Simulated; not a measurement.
# SnGe (model cell, started as rocksalt type): following an unstable mode, part 3 of 3

Wanted: the energy along a soft mode of SnGe (model cell, started as rocksalt type) and the structure at the end.

DFT PBEsol, scalar-relativistic, plane waves, PAW; PAW set soft_1.

So far. Step 5 (Energy along the mode, all amplitudes (two of the runs …): The lowest of the steps tried is at 0.14 Å, 0.236 meV/atom below the parent; the bottom of the well need not coincide with a step. Step 7 (The new phase in its own primitive cell): The largest force component left is 0.54 meV/Å and the pressure is 0.003 GPa, within the tolerances set. The cell now holds 22.59 Å³/atom. The relaxed cell has a, b, c = 5.648, 6.090, 5.253 Å (conventional setting).

The structure was built from a prototype and need not be the compound's stable phase.

## 8. Modes of the new phase, k-mesh 10×10×8

A relaxed structure may still be a saddle point, so its zone-centre modes are computed. No field response is asked, since the mesh shows no gap.

input.yaml

```yaml
crystal:
  lattice:
    - [2.8240441527, -3.0448805973, 0.0]
    - [2.8240441527, 3.0448805973, 0.0]
    - [0.0, 0.0, 5.253145512]
  atoms:
    - { symbol: Ge, position: [0.3866947532, 0.6133052468, 0.25] }
    - { symbol: Ge, position: [0.6133052468, 0.3866947532, 0.75] }
    - { symbol: Sn, position: [0.1432074534, 0.8567925466, 0.75] }
    - { symbol: Sn, position: [0.8567925466, 0.1432074534, 0.25] }
kpoints:
  mp_grid: { grid: [10, 10, 8] }
hamiltonian:
  xc: pbesol
  pseudopotentials: { kind: paw, paw: { folder: soft_1 }, xc_functional: pbe }
scf:
  occupations: { method: methfessel_paxton, width: 0.2 }
output:
  eigenvalues: true
phonons:
  method: dfpt
```

Started as:

```
> dft run input.yaml --threads 4 --pin off --max-ram 10240MiB --backend cpu --events-out ev --progress --plain --runs-dir out
```

Numbers of over 12 decimals in the logs are rounded to 6 here.

Log:

```text
zone centre: on kpoints.mp_grid the ground state, and the responses unless they are solved on pairs of k-points, stand on 155 of the mesh's 800 k-points, reduced under 4 symmetry operations, with k and −k counted as one. Each operation leaves every solved displacement unchanged or reverses it
[...]
Crystal: 4 atoms, lattice volume = 90.342 Å³
Basis set: ecut = 420 eV, 1747 PW (Γ), exchange–correlation on 60×60×72 points (8 copies of the dense FFT grid, shifted against one another)
Bands: 34, of which v1, the nominal top of the filled ones, is band 28 counted from 1 (27 counted from 0)
Symmetry: 8 space group operations
k-points: 155 of 800 (irreducible under 4 space group operations, time reversal used)
[...]
SCF iter   1: F=—  HF=-20406.334646 eV  |F-HF|=—  |Δ(HF+E_count)|=         —  Δρ=1.66e-2  dr2=2.44e-1  ethr=3.10e-3  ⟨swp⟩=6.0  Hψ=20920  notcnv=0
[...]
SCF iter  11: F=-20406.280640 eV  HF=-20406.280640 eV  |F-HF|=0.00e0  |Δ(HF+E_count)|=    0.00e0  S|Δr|=    0.00e0  Δρ=2.60e-8  dr2=8.10e-13  ethr=1.00e-12  ⟨swp⟩=9.7  Hψ=24414  notcnv=0
SCF 1 converged in 11 iterations: F = -20406.280640 eV  dr2 = 8.10e-13
[...]
DFPT response loops at Γ: preconditioner auto → Kerker (q_TF=auto, 2.519 Å⁻¹) (partly filled bands, converged f_vac=0.000); β = 1.00, the filter's whole step (`scf.mixing.beta` (0.50) is not read by the response loops under this deck's `scf.mixing.preconditioner`; to damp them name `kerker` or `kerker_dos`, under which they read `scf.mixing.beta`, and type it under 1.00, their step now; both keys bind the ground state too); Broyden in place of MSR1
SCF converged after 11 iterations
[...]
Free energy (F): -20406.280640 eV
[...]
Internal energy: -20406.282099 eV  (E = F + TS)
E sigma→0 (E₀):  -20406.281005 eV
Entropy (-TS):   0.001459 eV (0.365 meV/atom)
Fermi energy:    10.936029 eV
[...]
--- Band table (eV; the first three rows and the last of 155) ---
  k-point 0: bands = [... 24 lower, 6.5163, 8.9253, 9.0333, 11.6066, 11.7216, 13.0546, 13.3128, 14.7837, ... 2 higher]
  k-point 1: bands = [... 24 lower, 6.7027, 8.9533, 9.0541, 10.8848, 11.0164, 13.8473, 14.1514, 14.9439, ... 2 higher]
  k-point 2: bands = [... 24 lower, 8.0199, 9.0253, 9.1046, 9.8760, 10.0110, 14.7131, 14.7394, 14.7562, ... 2 higher]
  k-point 154: bands = [... 24 lower, 5.9361, 5.9361, 6.8440, 6.8440, 14.0650, 14.0650, 15.4612, 15.4612, ... 2 higher]
--- Phonons (Γ-DFPT): 6 representative perturbations + reference, on 155 of 800 k-points (Σ response iterations 18) ---
  k mesh reduced under 4 symmetry operations, with k and −k counted as one. Each operation leaves every solved displacement unchanged or reverses it
  ASR residual: 5.747e-5 → 0.000e0 eV/Å²; symmetrization residual: 1.264e-5 eV/Å²
  ASR residual per site (eV/Å²): 5.45e-5 5.45e-5 5.75e-5 5.75e-5
  Γ frequencies (cm⁻¹): 0.00 0.00 0.00 33.56 40.78 78.53 94.38 112.29 116.27 125.25 161.73 167.96
  non-analytic LO–TO correction: not included (Born effective charges unavailable; polar crystals: no LO–TO splitting at Γ)
```

Wall time 71 s (4 threads of Arm Neoverse V2, shared host); peak memory 1.7 GiB.

Numbers from this step:

```
sum-rule residual before enforcement                    : 5.75e-5 eV/Å²
point group                                             : mmm
highest optical mode at the zone centre (no LO-TO term) : 168.0 cm⁻¹
lowest optical zone-centre mode                         : 33.56 cm⁻¹
```

Patterns of degenerate modes are one choice out of their space. The modes at Γ (shares of kinetic energy by element, %):

```csv
mode,frequency (cm⁻¹),symmetry,Ge %,Sn %
1,0.0,acoustic,38,62
2,0.0,acoustic,38,62
3,0.0,acoustic,38,62
4,33.6,Ag,49,51
5,40.8,B1g,33,67
6,78.5,B3g,55,45
7,94.4,B1u,62,38
8,112.3,B2u,62,38
9,116.3,Ag,51,49
10,125.2,B3g,45,55
11,161.7,B3u,62,38
12,168.0,B1g,67,33
```

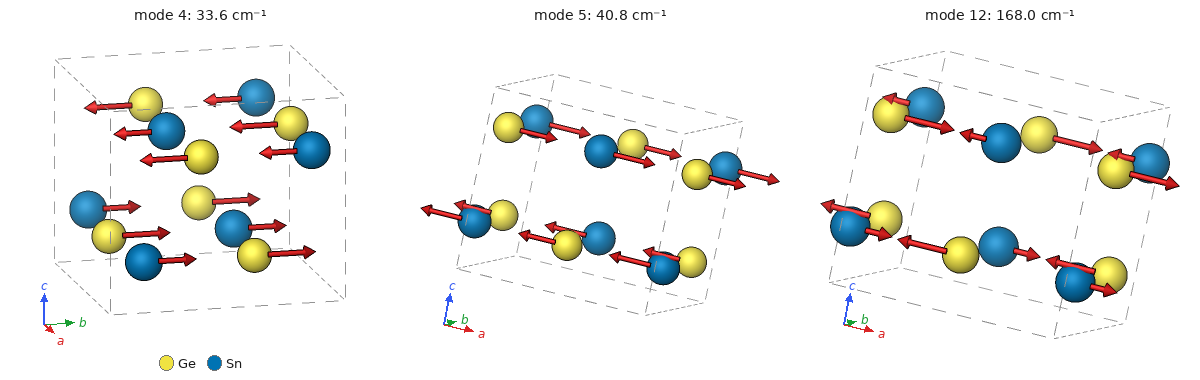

Displacement patterns of modes 4, 5 and 12 at Γ; arrows are exaggerated. Some periodic images of atoms are drawn too.

Before it was imposed, the acoustic sum rule was missed by 5.7e-5 eV/Å². Small misses are needed for a sound result but don't prove that mesh and cutoff are converged. The lowest optical mode is real, 33.6 cm⁻¹.

## 9. The phases reached

The phases reached along the modes that were followed are set side by side.

Energies are those of the first relaxation, on the mesh of the frozen mode; space group, volume and gap are those of the last relaxation. Phases, by row:

```csv
mode frozen in,space group,energy from parent (meV/atom),volume (Å³/atom),gap on mesh (eV),lowest zone-centre optical mode (cm⁻¹),largest shift (Å)
parent,Fm-3m,0,23.2,0,–,–
"q = (0, -0.5, -0.5), 11i cm⁻¹",Pmmn,-2.15,22.99,0,-18.7,0.374
"q = (0, -0.5, -0.5), 11i cm⁻¹",Cmcm,-18.39,22.59,0,33.3,0.833
"q = (0, -0.5, -0.5), 11i cm⁻¹",Cmcm,-18.39,22.59,0,33.6,0.831
```

## 10. What came out

```yaml
unstable_mode_of_the_parent: q = (0, -0.5, -0.5), 12i cm⁻¹
depth_at_the_lowest_point_sampled: 0.236 meV/atom
largest_atomic_shift_at_that_point: 0.14 Å
space_group_reached_within_0p01_a: Cmcm
energy_gained_over_the_parent_first_relaxation_on_the_mesh_of_the_frozen_mode: 18.4 meV/atom
volume_per_atom_phase_reached: 22.6 Å³
lowest_optical_zone_centre_mode_phase_reached: 33.6 cm⁻¹
highest_optical_mode_at_the_zone_centre_no_lo_to_term_phase_reached: 168 cm⁻¹
```

Along this mode the structure falls into Cmcm, 18.4 meV/atom below the parent. At the parent's cell the well is 0.236 meV/atom deep on the steps tried, with its lowest point at a shift of 0.14 Å. Relaxing atoms and cell changes the gain by +18.15 meV/atom against the lowest step (energies at zero smearing). Most of the total comes from this relaxation. The new phase has no imaginary mode at the zone centre of its cell; other wavevectors were not checked. How so shallow a well moves with the k mesh was not tested. Of the 3 patterns followed to their end from this parent, this one reaches the lowest energy. Each path keeps the symmetry of its pattern, so a lower phase may lie along a pattern not tried. With no gap, or one that is small against the smearing, the frequencies hang on the k mesh and the smearing, most of all near Kohn anomalies. Spin-orbit coupling is left out, which can matter for the heavy elements here. The PAW files were made for PBE and serve the other functionals too. The starting cell was built on a prototype and not taken from a measurement, so the phase need not exist.

[Logs are printed without paths, hosts, clocks, repeated set-up lines and the standing remarks that a program may print on its own settings, such as how far it seeks lower states.]

[Hosts, paths, dates, database ids (printed as entryN), source tags and the programs' standing remarks are cut or masked in the printed files.]
